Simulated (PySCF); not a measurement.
## Electronic structure of C₆H₁₀N₂SSi (SMILES C=Cc1cc(CS[SiH3])n[nH]1) in real space

Input

```
{"job": {"kind": "nmr", "xc": "PBE0", "basis": "pcSseg-1"}, "charge": 0, "multiplicity": 1}
C     -3.660485    -0.657368     0.379821
C     -2.657781    -1.089675    -0.376856
C     -1.366988    -0.455318    -0.459679
C     -0.831627     0.666914     0.155361
C      0.480047     0.764476    -0.329970
C      1.527779     1.737357     0.038923
S      2.506516     1.124496     1.471816
Si     3.138376    -0.783497     0.721520
N      0.738844    -0.224916    -1.177737
N     -0.375842    -0.944003    -1.247698
H     -3.567033     0.221925     0.992763
H     -4.605619    -1.169868     0.409970
H     -2.775945    -1.979197    -0.983866
H     -1.306003     1.321396     0.855775
H      2.221960     1.894353    -0.785048
H      1.100807     2.684266     0.363063
H      2.041569    -1.738489     0.826952
H      3.587011    -0.597064    -0.647945
H      4.215147    -1.121814     1.639071
H     -0.415881    -1.751779    -1.849274
```

Command:

```sh
OMP_NUM_THREADS=1 python probes_run.py task.json out
```

Geometry: GFN2-xTB.

Method: PBE0/pcSseg-1, SCF density, gas phase, non-relativistic in PySCF.

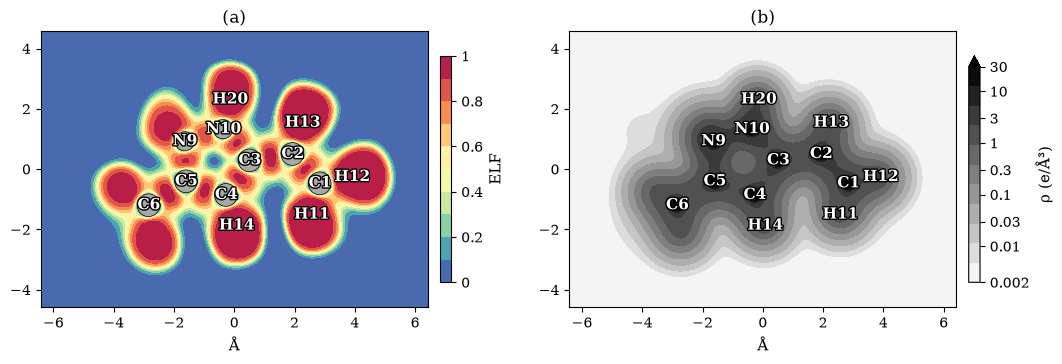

Figure 1. (a) ELF; (b) electron density on the plane of atoms C2, C3 and N10. Grey discs cover the atomic cores in the ELF map.

Q: What do the fields say about this system?

A:
- The section cuts through C, N and H sites.
- N–N (1.33 Å): the density is about 2.6 e/Å³ at the midpoint; the ELF peaks at about 0.90 between the atoms, as expected for localised, covalent bonding.
- C–N (1.33 Å): ρ is about 2.5 e/Å³ halfway; the ELF peaks at about 0.90 between the atoms (a covalent bond).
- C–C (1.33 Å): ρ is about 2.3 e/Å³ halfway; the ELF peaks at about 0.90 between the atoms (a short, multiple covalent bond).
- N–H (1.01 Å): the density is about 3 e/Å³ at the midpoint; the ELF climbs to about 1 towards the hydrogen, as it does in any bond to H (an ordinary covalent bond to hydrogen).
- C–C (1.39 Å): the density is about 2.1 e/Å³ at the midpoint; the ELF peaks at about 0.95 between the atoms: localised, covalent bonding.
- The ELF also peaks beside N9, away from the bonds: lone-pair regions.

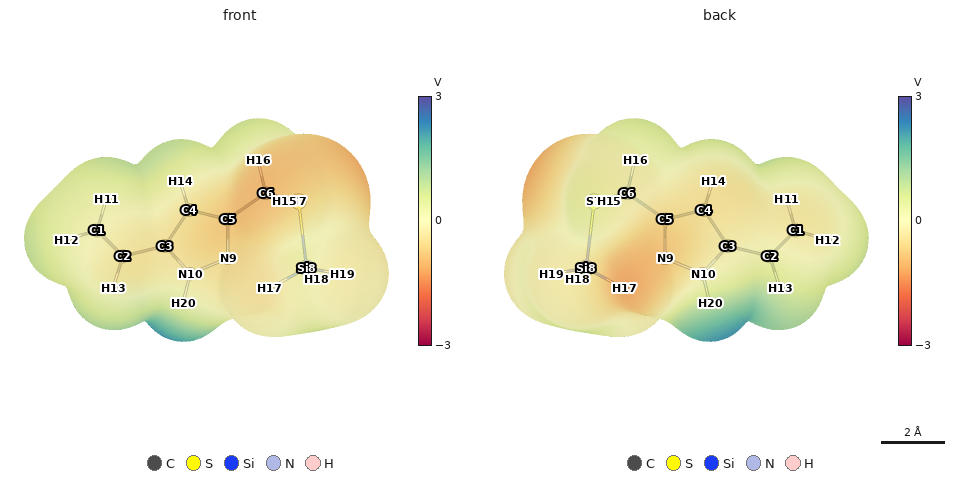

Figure 2. The molecular electrostatic potential painted on the density surface at 0.001 e/bohr³, seen from the front and from behind; the colour scale runs from red (negative) to blue (positive).

Q: Describe the electrostatic potential map.

A: The most negative region (about −1.2 V) lies over N9, the most positive (about +2.2 V) over H20. N9 is a likely acceptor of a hydrogen bond.

Timing: the PBE0/pcSseg-1 NMR shielding run behind this (20 atoms in its input) needed 74 s (wall time) on one thread of Arm Neoverse V1, with a peak memory of 1.1 GiB. The host was shared with other jobs, which can slow a run.
